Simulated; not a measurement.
# Atomic motion in the optical modes of NaLaS₂

NaLaS₂, tetragonal, space group P4̄m2 (No. 115), a = 5.009 Å and c = 3.953 Å. Drawn are two of the zone-centre modes. The arrows give direction and relative size of each atom's displacement. Modes computed with PBEsol by linear response, at the computed lattice constants.

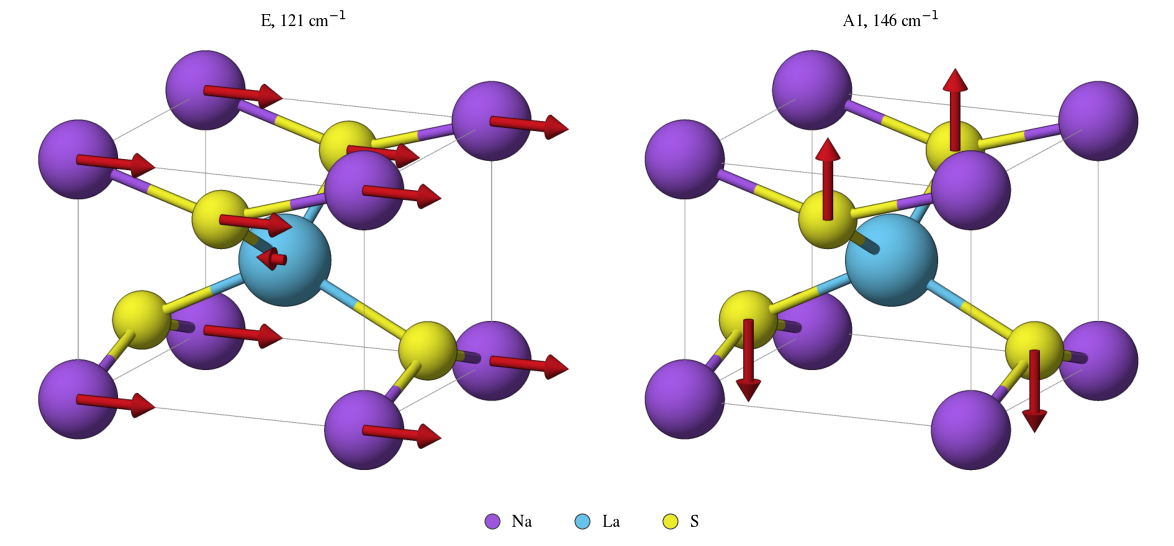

- The E mode at 121 cm⁻¹ is twofold, so the motion can also point elsewhere; in it S has 39 % of the kinetic energy.
- The A1 mode at 146 cm⁻¹: only S atoms move.

This is a hypothetical crystal: its structure was drawn up for calculations, not measured.

Run time: 27 s on 4 threads of Arm Neoverse V2, shared host (DFPT phonons, PBEsol, NaLaS2, 4 atoms, k-mesh 6×6×8, cutoff 420 eV).
